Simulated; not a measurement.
## HfO2 (model cell, started as fluorite), mode at q = (0.25, -0.5, -0.25) of 89.3i cm⁻¹, pattern of space group no. 142: energy from the parent against largest atomic shift, fitted and tested on a withheld row

System: HfO2 (model cell, started as fluorite), mode at q = (0.25, -0.5, -0.25) of 89.3i cm⁻¹, pattern of space group no. 142, 4 Hf and 8 O in the cell. Cell as run: a = 5.098, b = 5.098, c = 6.244 Å, angles 65.9, 65.9, 90.0°, 12 atoms. From the study “What HfO2 (model cell, started as fluorite) distorts into”.

Method: DFT PBE, scalar-relativistic, plane waves, PAW; PAW set soft_1. Settings shared by all rows: cutoff 420 eV. Each path keeps the symmetry of its pattern, so a lower phase may lie along a pattern not tried. Spin-orbit coupling is left out, which can matter for the heavy elements here. The starting cell was built on a prototype and not taken from a measurement, so the phase need not exist.

The table, with one value held back:

```
largest atomic shift (Å)  energy from the parent (meV/atom)
                       0                               0.00
                    0.04                              -0.24
                    0.08                              -0.78
                    0.14                                  ?
                    0.22                               3.02
                    0.32                              24.34
```

What energy from the parent should the row at largest atomic shift = 0.14 Å hold? Fit a suitable law to the other rows.

**Law.** Measured from the parent, where it is zero, the energy is expanded in even powers of the amplitude, as for a mode whose two signs are alike. In symbols, E = c2 u² + c4 u⁴ + c6 u⁶, with energy from the parent in meV/atom.

**Fit.** Least squares on 4 rows gives c2 = -154.001, c4 = 5049.95 and c6 = -11960.8.

```
largest atomic shift (Å)  computed     fit  computed − fit
                    0.04     -0.24  -0.234          -0.006
                    0.08     -0.78  -0.782           0.002
                    0.22      3.02   3.020           0.000
                    0.32     24.34  24.340           0.000
```

The quadratic term is negative, so the parent is unstable along this mode; the fit's minimum lies at u = 0.127 Å, 1.22 meV/atom down.

**Prediction.** At largest atomic shift = 0.14 Å the law predicts -1.168 meV/atom. The computed value is -1.12 meV/atom, 0.048 above the prediction. The row lies between fitted rows, so this is an interpolation.

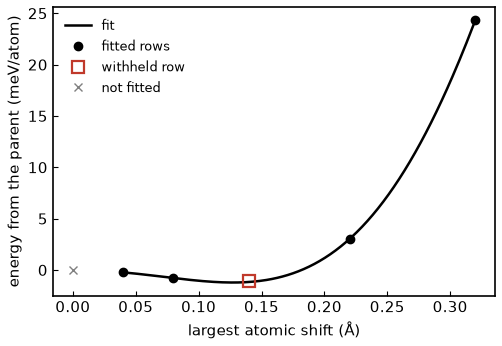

The rows, the fitted law and the withheld row.

Wall times in the study that this comes from, which may hold more runs than are used here (PBE, HfO2, cutoff 420 eV), all on 4 threads of Arm Neoverse V1, shared host:

| run | atoms | k-mesh | q-mesh | runs | wall time |
| --- | --- | --- | --- | --- | --- |
| SCF | 3 | 6×6×6 | – | 1 | 0.98 s |
| cell relaxation | 3 | 8×8×8 | – | 2 | 1.2 to 3 s each |
| DFPT phonons | 3 | 8×8×8 | – | 1 | 13 s |
| DFPT phonons | 3 | 8×8×8 | 4×4×4 | 1 | 2.3 min |
| SCF | 6 | 6×6×6 | – | 7 | 2.6 to 2.8 s each |
| cell relaxation | 6 | 6×6×6 | – | 1 | 23 s |
| cell relaxation | 6 | 6×6×4 | – | 1 | 6.6 s |
| DFPT phonons | 6 | 6×6×4 | – | 1 | 90 s |
| SCF | 12 | 6×6×6 | – | 6 | 8.6 to 9.2 s each |

[Logs are printed without paths, hosts, clocks, repeated set-up lines and the standing remarks that a program may print on its own settings, such as how far it seeks lower states.]

[Hosts, paths, dates, database ids (printed as entryN), source tags and the programs' standing remarks are cut or masked in the printed files.]
